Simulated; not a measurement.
## Molecular dynamics of CH$_{5}$ClGe (part 1 of 4)

- system: CH$_{5}$ClGe
- method: RKS PBE/def2-SVP

It belongs to a series of runs on one base structure; here: dynamics from the highest image of the converged band. Figures and captions count atoms from 1; the log counts them from 0 in places.

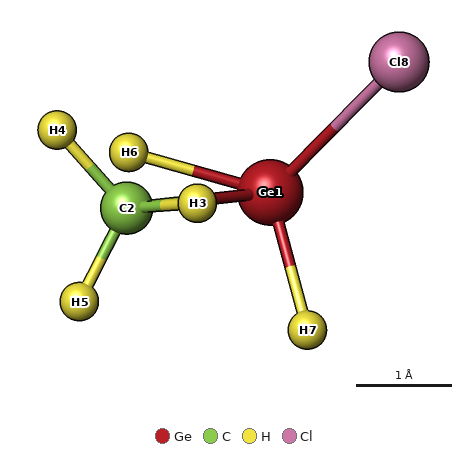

The input geometry (ball-and-stick view, seen at a tilt; atoms are numbered from 1 in the order of the input). Sticks mark near contacts.

The input
```yaml
crystal:
  periodic: [false, false, false]
  atoms:
    - { symbol: Ge, position_ang: [0.343922, 0.067149, -0.472366] }
    - { symbol: C, position_ang: [1.028154, 0.004396, 1.738601] }
    - { symbol: H, position_ang: [0.081768, -0.390135, 2.15341] }
    - { symbol: H, position_ang: [1.860868, -0.68061, 1.984322] }
    - { symbol: H, position_ang: [1.241035, 1.038095, 2.065839] }
    - { symbol: H, position_ang: [1.758117, -0.106016, 0.141979] }
    - { symbol: H, position_ang: [-0.524469, 1.268948, -0.019814] }
    - { symbol: Cl, position_ang: [-0.892494, -1.748525, -0.333872] }
basis:
  gaussian: { orbitals: def2-SVP }
hamiltonian:
  xc: pbe
md:
  timestep: 0.5
  n_steps: 200
  ensemble: nve
  temperature: 100.0
  initial_velocities: maxwell_boltzmann
  seed: 5006
```

Hardware: 2 threads of Intel Xeon (Granite Rapids), 32 GiB of memory available, shared host.

Run as:
```bash
dft run input.yaml --threads 2 --pin off --max-ram 3072MiB --backend cpu --events-out ev --progress --plain --runs-dir out
```

Output
```
Engine: dft, x86_64-unknown-linux-gnu
Functional definition: PBE
  parameter kappa = 0.804
  parameter beta = 0.06672455060314922
  exchange = pbe_x(kappa = kappa, mu = beta*pi^2/3)
  correlation = pbe_c(beta = beta)
994 factors; their error is unknown
mean field evaluation 1: about -70120.6733 eV, gradient 6.2e1 eV
mean field evaluation 2: about -70087.3502 eV, gradient 1.1e2 eV
mean field evaluation 4: about -70130.0785 eV, gradient 1.4e1 eV
mean field evaluation 8: about -70130.8888 eV, gradient 2.5e-1 eV
mean field evaluation 16: about -70130.8325 eV, gradient 2.5e-4 eV
mean field -70130.83245719 eV, -2577.2605564161 hartree, gradient 3.7e-5 eV, S^2 0.000000; 0 other end points of the search recorded, 0 dependent functions left out
the calculation of the forces begins
reference -70130.83248813 eV, -2577.2605575531 hartree; 30, 30 occupied and 59, 59 virtual orbitals, 994 factors
md step     0: t =     0.00 fs  T =   100.0 K  F+E_penalty+E_count = -70130.83245719 eV  E_kin = 0.077556 eV  conserved = -70130.75490119 eV  (26 SCF iters)
these checks for a lower state are left out or cut short: starts, cluster_reference, orbital_swaps, neighbouring_geometries, increment
994 factors; their error is unknown
mean field -70130.83121219 eV, -2577.2605106634 hartree, gradient 8.2e-6 eV, S^2 0.000000; 0 other end points of the search recorded, 0 dependent functions left out
the calculation of the forces begins
reference -70130.83124310 eV, -2577.2605117992 hartree; 30, 30 occupied and 59, 59 virtual orbitals, 994 factors
md step     1: t =     0.50 fs  T =    98.4 K  F+E_penalty+E_count = -70130.83121219 eV  E_kin = 0.076326 eV  conserved = -70130.75488652 eV  (29 SCF iters)
[... from here on the SCF iterations and repeated set-up lines of each step are left out, up to the last step ...]
md step     2: t =     1.00 fs  T =    94.2 K  F+E_penalty+E_count = -70130.82792587 eV  E_kin = 0.073078 eV  conserved = -70130.75484756 eV  (30 SCF iters)
md step     3: t =     1.50 fs  T =    88.2 K  F+E_penalty+E_count = -70130.82321986 eV  E_kin = 0.068425 eV  conserved = -70130.75479477 eV  (29 SCF iters)
md step     4: t =     2.00 fs  T =    81.5 K  F+E_penalty+E_count = -70130.81793490 eV  E_kin = 0.063194 eV  conserved = -70130.75474103 eV  (30 SCF iters)
md step     5: t =     2.50 fs  T =    75.1 K  F+E_penalty+E_count = -70130.81292764 eV  E_kin = 0.058230 eV  conserved = -70130.75469800 eV  (30 SCF iters)
md step     6: t =     3.00 fs  T =    69.9 K  F+E_penalty+E_count = -70130.80888527 eV  E_kin = 0.054212 eV  conserved = -70130.75467360 eV  (29 SCF iters)
md step     7: t =     3.50 fs  T =    66.4 K  F+E_penalty+E_count = -70130.80619888 eV  E_kin = 0.051529 eV  conserved = -70130.75467037 eV  (30 SCF iters)
md step     8: t =     4.00 fs  T =    64.8 K  F+E_penalty+E_count = -70130.80492180 eV  E_kin = 0.050236 eV  conserved = -70130.75468555 eV  (29 SCF iters)
md step     9: t =     4.50 fs  T =    64.6 K  F+E_penalty+E_count = -70130.80481773 eV  E_kin = 0.050107 eV  conserved = -70130.75471088 eV  (29 SCF iters)
md step    10: t =     5.00 fs  T =    65.4 K  F+E_penalty+E_count = -70130.80549015 eV  E_kin = 0.050755 eV  conserved = -70130.75473498 eV  (30 SCF iters)
md step    11: t =     5.50 fs  T =    66.8 K  F+E_penalty+E_count = -70130.80656110 eV  E_kin = 0.051814 eV  conserved = -70130.75474692 eV  (29 SCF iters)
md step    12: t =     6.00 fs  T =    68.5 K  F+E_penalty+E_count = -70130.80784967 eV  E_kin = 0.053111 eV  conserved = -70130.75473833 eV  (29 SCF iters)
md step    13: t =     6.50 fs  T =    70.6 K  F+E_penalty+E_count = -70130.80949846 eV  E_kin = 0.054791 eV  conserved = -70130.75470756 eV  (29 SCF iters)
md step    14: t =     7.00 fs  T =    73.9 K  F+E_penalty+E_count = -70130.81199511 eV  E_kin = 0.057334 eV  conserved = -70130.75466120 eV  (30 SCF iters)
md step    15: t =     7.50 fs  T =    79.2 K  F+E_penalty+E_count = -70130.81606812 eV  E_kin = 0.061456 eV  conserved = -70130.75461238 eV  (30 SCF iters)
md step    16: t =     8.00 fs  T =    87.6 K  F+E_penalty+E_count = -70130.82248162 eV  E_kin = 0.067905 eV  conserved = -70130.75457643 eV  (29 SCF iters)
md step    17: t =     8.50 fs  T =    99.6 K  F+E_penalty+E_count = -70130.83179855 eV  E_kin = 0.077234 eV  conserved = -70130.75456482 eV  (28 SCF iters)
md step    18: t =     9.00 fs  T =   115.6 K  F+E_penalty+E_count = -70130.84420432 eV  E_kin = 0.089624 eV  conserved = -70130.75458033 eV  (29 SCF iters)
md step    19: t =     9.50 fs  T =   135.2 K  F+E_penalty+E_count = -70130.85946525 eV  E_kin = 0.104850 eV  conserved = -70130.75461567 eV  (29 SCF iters)
md step    20: t =    10.00 fs  T =   157.8 K  F+E_penalty+E_count = -70130.87704232 eV  E_kin = 0.122386 eV  conserved = -70130.75465618 eV  (28 SCF iters)
md step    21: t =    10.50 fs  T =   182.6 K  F+E_penalty+E_count = -70130.89631883 eV  E_kin = 0.141633 eV  conserved = -70130.75468540 eV  (28 SCF iters)
md step    22: t =    11.00 fs  T =   209.1 K  F+E_penalty+E_count = -70130.91685821 eV  E_kin = 0.162168 eV  conserved = -70130.75469062 eV  (29 SCF iters)
md step    23: t =    11.50 fs  T =   237.2 K  F+E_penalty+E_count = -70130.93860513 eV  E_kin = 0.183939 eV  conserved = -70130.75466652 eV  (29 SCF iters)
md step    24: t =    12.00 fs  T =   267.4 K  F+E_penalty+E_count = -70130.96197245 eV  E_kin = 0.207356 eV  conserved = -70130.75461599 eV  (28 SCF iters)
md step    25: t =    12.50 fs  T =   300.8 K  F+E_penalty+E_count = -70130.98780008 eV  E_kin = 0.233252 eV  conserved = -70130.75454844 eV  (28 SCF iters)
md step    26: t =    13.00 fs  T =   338.8 K  F+E_penalty+E_count = -70131.01721128 eV  E_kin = 0.262735 eV  conserved = -70130.75447669 eV  (28 SCF iters)
md step    27: t =    13.50 fs  T =   382.9 K  F+E_penalty+E_count = -70131.05141402 eV  E_kin = 0.297001 eV  conserved = -70130.75441348 eV  (29 SCF iters)
md step    28: t =    14.00 fs  T =   434.7 K  F+E_penalty+E_count = -70131.09150082 eV  E_kin = 0.337132 eV  conserved = -70130.75436910 eV  (28 SCF iters)
md step    29: t =    14.50 fs  T =   495.0 K  F+E_penalty+E_count = -70131.13828999 eV  E_kin = 0.383941 eV  conserved = -70130.75434935 eV  (29 SCF iters)
md step    30: t =    15.00 fs  T =   564.6 K  F+E_penalty+E_count = -70131.19223801 eV  E_kin = 0.437883 eV  conserved = -70130.75435533 eV  (29 SCF iters)
md step    31: t =    15.50 fs  T =   643.5 K  F+E_penalty+E_count = -70131.25343215 eV  E_kin = 0.499049 eV  conserved = -70130.75438342 eV  (29 SCF iters)
md step    32: t =    16.00 fs  T =   731.4 K  F+E_penalty+E_count = -70131.32165728 eV  E_kin = 0.567231 eV  conserved = -70130.75442662 eV  (29 SCF iters)
md step    33: t =    16.50 fs  T =   827.8 K  F+E_penalty+E_count = -70131.39651302 eV  E_kin = 0.642035 eV  conserved = -70130.75447753 eV  (29 SCF iters)
md step    34: t =    17.00 fs  T =   932.2 K  F+E_penalty+E_count = -70131.47754147 eV  E_kin = 0.723012 eV  conserved = -70130.75452989 eV  (29 SCF iters)
md step    35: t =    17.50 fs  T =  1044.1 K  F+E_penalty+E_count = -70131.56432439 eV  E_kin = 0.809741 eV  conserved = -70130.75458346 eV  (29 SCF iters)
md step    36: t =    18.00 fs  T =  1162.8 K  F+E_penalty+E_count = -70131.65649287 eV  E_kin = 0.901848 eV  conserved = -70130.75464494 eV  (28 SCF iters)
md step    37: t =    18.50 fs  T =  1288.0 K  F+E_penalty+E_count = -70131.75361986 eV  E_kin = 0.998892 eV  conserved = -70130.75472811 eV  (27 SCF iters)
md step    38: t =    19.00 fs  T =  1418.5 K  F+E_penalty+E_count = -70131.85501489 eV  E_kin = 1.100170 eV  conserved = -70130.75484536 eV  (27 SCF iters)
md step    39: t =    19.50 fs  T =  1553.1 K  F+E_penalty+E_count = -70131.95952072 eV  E_kin = 1.204518 eV  conserved = -70130.75500241 eV  (27 SCF iters)
md step    40: t =    20.00 fs  T =  1689.4 K  F+E_penalty+E_count = -70132.06539569 eV  E_kin = 1.310196 eV  conserved = -70130.75519944 eV  (27 SCF iters)
md step    41: t =    20.50 fs  T =  1824.3 K  F+E_penalty+E_count = -70132.17030970 eV  E_kin = 1.414887 eV  conserved = -70130.75542262 eV  (26 SCF iters)
md step    42: t =    21.00 fs  T =  1954.5 K  F+E_penalty+E_count = -70132.27151420 eV  E_kin = 1.515863 eV  conserved = -70130.75565095 eV  (26 SCF iters)
md step    43: t =    21.50 fs  T =  2076.3 K  F+E_penalty+E_count = -70132.36615395 eV  E_kin = 1.610294 eV  conserved = -70130.75585971 eV  (26 SCF iters)
md step    44: t =    22.00 fs  T =  2186.3 K  F+E_penalty+E_count = -70132.45163262 eV  E_kin = 1.695604 eV  conserved = -70130.75602853 eV  (26 SCF iters)
md step    45: t =    22.50 fs  T =  2281.9 K  F+E_penalty+E_count = -70132.52592040 eV  E_kin = 1.769775 eV  conserved = -70130.75614512 eV  (27 SCF iters)
md step    46: t =    23.00 fs  T =  2361.6 K  F+E_penalty+E_count = -70132.58773646 eV  E_kin = 1.831528 eV  conserved = -70130.75620842 eV  (27 SCF iters)
md step    47: t =    23.50 fs  T =  2424.5 K  F+E_penalty+E_count = -70132.63657061 eV  E_kin = 1.880345 eV  conserved = -70130.75622564 eV  (27 SCF iters)
md step    48: t =    24.00 fs  T =  2470.9 K  F+E_penalty+E_count = -70132.67257118 eV  E_kin = 1.916361 eV  conserved = -70130.75621064 eV  (27 SCF iters)
md step    49: t =    24.50 fs  T =  2501.6 K  F+E_penalty+E_count = -70132.69633440 eV  E_kin = 1.940155 eV  conserved = -70130.75617982 eV  (27 SCF iters)
md step    50: t =    25.00 fs  T =  2517.5 K  F+E_penalty+E_count = -70132.70865194 eV  E_kin = 1.952504 eV  conserved = -70130.75614804 eV  (27 SCF iters)
md step    51: t =    25.50 fs  T =  2519.7 K  F+E_penalty+E_count = -70132.71028234 eV  E_kin = 1.954157 eV  conserved = -70130.75612491 eV  (27 SCF iters)
md step    52: t =    26.00 fs  T =  2508.7 K  F+E_penalty+E_count = -70132.70179855 eV  E_kin = 1.945683 eV  conserved = -70130.75611561 eV  (27 SCF iters)
md step    53: t =    26.50 fs  T =  2485.2 K  F+E_penalty+E_count = -70132.68352640 eV  E_kin = 1.927410 eV  conserved = -70130.75611605 eV  (28 SCF iters)
md step    54: t =    27.00 fs  T =  2449.2 K  F+E_penalty+E_count = -70132.65559536 eV  E_kin = 1.899476 eV  conserved = -70130.75611896 eV  (27 SCF iters)
md step    55: t =    27.50 fs  T =  2400.8 K  F+E_penalty+E_count = -70132.61806713 eV  E_kin = 1.861954 eV  conserved = -70130.75611330 eV  (27 SCF iters)
md step    56: t =    28.00 fs  T =  2340.3 K  F+E_penalty+E_count = -70132.57112101 eV  E_kin = 1.815034 eV  conserved = -70130.75608680 eV  (27 SCF iters)
md step    57: t =    28.50 fs  T =  2268.3 K  F+E_penalty+E_count = -70132.51523854 eV  E_kin = 1.759205 eV  conserved = -70130.75603312 eV  (27 SCF iters)
md step    58: t =    29.00 fs  T =  2186.0 K  F+E_penalty+E_count = -70132.45131193 eV  E_kin = 1.695360 eV  conserved = -70130.75595197 eV  (27 SCF iters)
md step    59: t =    29.50 fs  T =  2095.0 K  F+E_penalty+E_count = -70132.38064746 eV  E_kin = 1.624796 eV  conserved = -70130.75585098 eV  (26 SCF iters)
md step    60: t =    30.00 fs  T =  1997.4 K  F+E_penalty+E_count = -70132.30484272 eV  E_kin = 1.549098 eV  conserved = -70130.75574425 eV  (26 SCF iters)
md step    61: t =    30.50 fs  T =  1895.3 K  F+E_penalty+E_count = -70132.22556844 eV  E_kin = 1.469922 eV  conserved = -70130.75564677 eV  (26 SCF iters)
md step    62: t =    31.00 fs  T =  1790.7 K  F+E_penalty+E_count = -70132.14434278 eV  E_kin = 1.388775 eV  conserved = -70130.75556757 eV  (26 SCF iters)
md step    63: t =    31.50 fs  T =  1685.1 K  F+E_penalty+E_count = -70132.06239272 eV  E_kin = 1.306886 eV  conserved = -70130.75550660 eV  (27 SCF iters)
md step    64: t =    32.00 fs  T =  1579.8 K  F+E_penalty+E_count = -70131.98065897 eV  E_kin = 1.225206 eV  conserved = -70130.75545324 eV  (28 SCF iters)
md step    65: t =    32.50 fs  T =  1475.8 K  F+E_penalty+E_count = -70131.89995696 eV  E_kin = 1.144563 eV  conserved = -70130.75539352 eV  (28 SCF iters)
md step    66: t =    33.00 fs  T =  1374.4 K  F+E_penalty+E_count = -70131.82122130 eV  E_kin = 1.065909 eV  conserved = -70130.75531194 eV  (27 SCF iters)
md step    67: t =    33.50 fs  T =  1277.2 K  F+E_penalty+E_count = -70131.74574742 eV  E_kin = 0.990549 eV  conserved = -70130.75519852 eV  (27 SCF iters)
md step    68: t =    34.00 fs  T =  1186.6 K  F+E_penalty+E_count = -70131.67533376 eV  E_kin = 0.920278 eV  conserved = -70130.75505544 eV  (27 SCF iters)
md step    69: t =    34.50 fs  T =  1105.5 K  F+E_penalty+E_count = -70131.61226082 eV  E_kin = 0.857367 eV  conserved = -70130.75489372 eV  (27 SCF iters)
md step    70: t =    35.00 fs  T =  1037.2 K  F+E_penalty+E_count = -70131.55911602 eV  E_kin = 0.804385 eV  conserved = -70130.75473110 eV  (28 SCF iters)
md step    71: t =    35.50 fs  T =   985.0 K  F+E_penalty+E_count = -70131.51850487 eV  E_kin = 0.763913 eV  conserved = -70130.75459168 eV  (28 SCF iters)
md step    72: t =    36.00 fs  T =   951.8 K  F+E_penalty+E_count = -70131.49269708 eV  E_kin = 0.738203 eV  conserved = -70130.75449421 eV  (28 SCF iters)
md step    73: t =    36.50 fs  T =   939.8 K  F+E_penalty+E_count = -70131.48329849 eV  E_kin = 0.728843 eV  conserved = -70130.75445528 eV  (28 SCF iters)
md step    74: t =    37.00 fs  T =   949.6 K  F+E_penalty+E_count = -70131.49097841 eV  E_kin = 0.736493 eV  conserved = -70130.75448501 eV  (27 SCF iters)
md step    75: t =    37.50 fs  T =   980.9 K  F+E_penalty+E_count = -70131.51530156 eV  E_kin = 0.760716 eV  conserved = -70130.75458559 eV  (27 SCF iters)
md step    76: t =    38.00 fs  T =  1031.4 K  F+E_penalty+E_count = -70131.55468602 eV  E_kin = 0.799935 eV  conserved = -70130.75475120 eV  (27 SCF iters)
md step    77: t =    38.50 fs  T =  1097.9 K  F+E_penalty+E_count = -70131.60649258 eV  E_kin = 0.851524 eV  conserved = -70130.75496858 eV  (27 SCF iters)
md step    78: t =    39.00 fs  T =  1175.9 K  F+E_penalty+E_count = -70131.66723640 eV  E_kin = 0.912018 eV  conserved = -70130.75521819 eV  (27 SCF iters)
md step    79: t =    39.50 fs  T =  1260.3 K  F+E_penalty+E_count = -70131.73290322 eV  E_kin = 0.977426 eV  conserved = -70130.75547741 eV  (27 SCF iters)
md step    80: t =    40.00 fs  T =  1345.6 K  F+E_penalty+E_count = -70131.79933134 eV  E_kin = 1.043611 eV  conserved = -70130.75572008 eV  (27 SCF iters)
md step    81: t =    40.50 fs  T =  1427.0 K  F+E_penalty+E_count = -70131.86262349 eV  E_kin = 1.106701 eV  conserved = -70130.75592273 eV  (27 SCF iters)
md step    82: t =    41.00 fs  T =  1500.1 K  F+E_penalty+E_count = -70131.91952031 eV  E_kin = 1.163452 eV  conserved = -70130.75606788 eV  (27 SCF iters)
md step    83: t =    41.50 fs  T =  1562.1 K  F+E_penalty+E_count = -70131.96767584 eV  E_kin = 1.211527 eV  conserved = -70130.75614881 eV  (27 SCF iters)
md step    84: t =    42.00 fs  T =  1611.2 K  F+E_penalty+E_count = -70132.00577593 eV  E_kin = 1.249610 eV  conserved = -70130.75616570 eV  (27 SCF iters)
md step    85: t =    42.50 fs  T =  1647.0 K  F+E_penalty+E_count = -70132.03350687 eV  E_kin = 1.277377 eV  conserved = -70130.75612978 eV  (27 SCF iters)
md step    86: t =    43.00 fs  T =  1670.2 K  F+E_penalty+E_count = -70132.05139496 eV  E_kin = 1.295341 eV  conserved = -70130.75605409 eV  (27 SCF iters)
md step    87: t =    43.50 fs  T =  1682.2 K  F+E_penalty+E_count = -70132.06060696 eV  E_kin = 1.304656 eV  conserved = -70130.75595099 eV  (27 SCF iters)
md step    88: t =    44.00 fs  T =  1685.1 K  F+E_penalty+E_count = -70132.06276228 eV  E_kin = 1.306931 eV  conserved = -70130.75583105 eV  (27 SCF iters)
md step    89: t =    44.50 fs  T =  1681.5 K  F+E_penalty+E_count = -70132.05977783 eV  E_kin = 1.304078 eV  conserved = -70130.75569996 eV  (27 SCF iters)
md step    90: t =    45.00 fs  T =  1673.9 K  F+E_penalty+E_count = -70132.05374615 eV  E_kin = 1.298179 eV  conserved = -70130.75556759 eV  (27 SCF iters)
md step    91: t =    45.50 fs  T =  1665.1 K  F+E_penalty+E_count = -70132.04679377 eV  E_kin = 1.291351 eV  conserved = -70130.75544322 eV  (27 SCF iters)
md step    92: t =    46.00 fs  T =  1657.6 K  F+E_penalty+E_count = -70132.04092415 eV  E_kin = 1.285586 eV  conserved = -70130.75533795 eV  (27 SCF iters)
md step    93: t =    46.50 fs  T =  1653.7 K  F+E_penalty+E_count = -70132.03783694 eV  E_kin = 1.282574 eV  conserved = -70130.75526274 eV  (27 SCF iters)
md step    94: t =    47.00 fs  T =  1655.0 K  F+E_penalty+E_count = -70132.03875135 eV  E_kin = 1.283526 eV  conserved = -70130.75522562 eV  (27 SCF iters)
md step    95: t =    47.50 fs  T =  1662.1 K  F+E_penalty+E_count = -70132.04426946 eV  E_kin = 1.289039 eV  conserved = -70130.75523042 eV  (27 SCF iters)
md step    96: t =    48.00 fs  T =  1675.0 K  F+E_penalty+E_count = -70132.05430791 eV  E_kin = 1.299032 eV  conserved = -70130.75527602 eV  (27 SCF iters)
md step    97: t =    48.50 fs  T =  1692.7 K  F+E_penalty+E_count = -70132.06811546 eV  E_kin = 1.312760 eV  conserved = -70130.75535557 eV  (27 SCF iters)
md step    98: t =    49.00 fs  T =  1713.5 K  F+E_penalty+E_count = -70132.08438415 eV  E_kin = 1.328928 eV  conserved = -70130.75545649 eV  (26 SCF iters)
md step    99: t =    49.50 fs  T =  1735.4 K  F+E_penalty+E_count = -70132.10144402 eV  E_kin = 1.345881 eV  conserved = -70130.75556308 eV  (27 SCF iters)
md step   100: t =    50.00 fs  T =  1756.0 K  F+E_penalty+E_count = -70132.11750962 eV  E_kin = 1.361850 eV  conserved = -70130.75565963 eV  (27 SCF iters)
md step   101: t =    50.50 fs  T =  1773.2 K  F+E_penalty+E_count = -70132.13093866 eV  E_kin = 1.375209 eV  conserved = -70130.75572952 eV  (27 SCF iters)
md step   102: t =    51.00 fs  T =  1785.4 K  F+E_penalty+E_count = -70132.14047812 eV  E_kin = 1.384715 eV  conserved = -70130.75576359 eV  (27 SCF iters)
md step   103: t =    51.50 fs  T =  1791.8 K  F+E_penalty+E_count = -70132.14543373 eV  E_kin = 1.389678 eV  conserved = -70130.75575588 eV  (27 SCF iters)
md step   104: t =    52.00 fs  T =  1792.3 K  F+E_penalty+E_count = -70132.14575634 eV  E_kin = 1.390049 eV  conserved = -70130.75570728 eV  (27 SCF iters)
md step   105: t =    52.50 fs  T =  1787.6 K  F+E_penalty+E_count = -70132.14202768 eV  E_kin = 1.386404 eV  conserved = -70130.75562343 eV  (27 SCF iters)
md step   106: t =    53.00 fs  T =  1779.2 K  F+E_penalty+E_count = -70132.13536127 eV  E_kin = 1.379846 eV  conserved = -70130.75551520 eV  (27 SCF iters)
md step   107: t =    53.50 fs  T =  1768.8 K  F+E_penalty+E_count = -70132.12723250 eV  E_kin = 1.371836 eV  conserved = -70130.75539605 eV  (27 SCF iters)
```

The PBE/def2-SVP dynamics run behind this (8 atoms in its input) took 2.2 min of wall time on 2 threads of Intel Xeon 6975P-C (Granite Rapids). The machine was shared, and the program was a development build.
